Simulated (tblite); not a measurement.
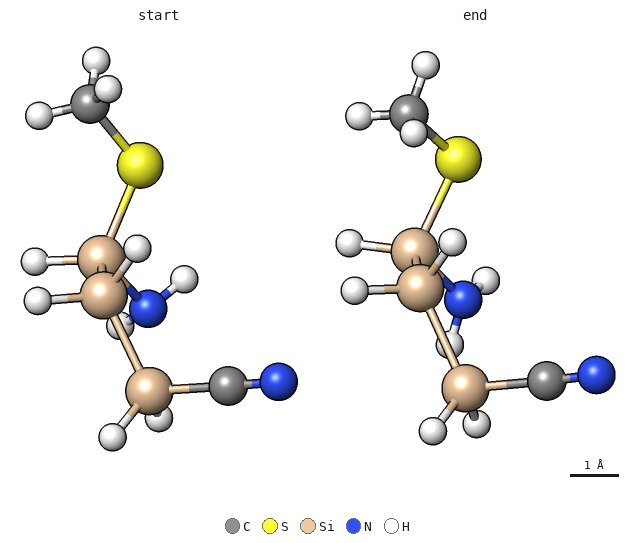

The structure of C2H10N2SSi3 before (left) and after (right) a relaxation, at one scale.

A ball-and-stick model, seen from a free direction.

These are results of tblite 0.8.0, GFN2-xTB geometry optimisation, gas phase, not measurements. 

Question: Describe what moved and what it gained.

Answer: The atom that moves furthest after the best rigid fit is an H atom (0.96 Å). Largest moves by element: H 0.96 Å, S 0.38 Å, Si 0.28 Å, C 0.25 Å, N 0.21 Å. Near-neighbour distances that change, for instance: Si–Si 2.221 → 2.320 Å, N–Si 1.801 → 1.719 Å, H–N 1.070 → 1.007 Å, C–Si 1.819 → 1.866 Å. Among the angles between lasting bonds that change: C–S–Si 114.6° → 98.7°, Si–N–H 107.5° → 118.9°, Si–N–H 110.0° → 119.9°. Among other motions, groups turn about C–S by about 40°. After 122 geometry steps the energy has fallen by 67.4 kJ/mol.

Timing: the GFN2-xTB geometry optimisation behind this (18 atoms in its input) took 2.4 s of wall time on one thread of Arm Neoverse N1, with a peak memory of 0.18 GiB. The host was shared with other jobs.
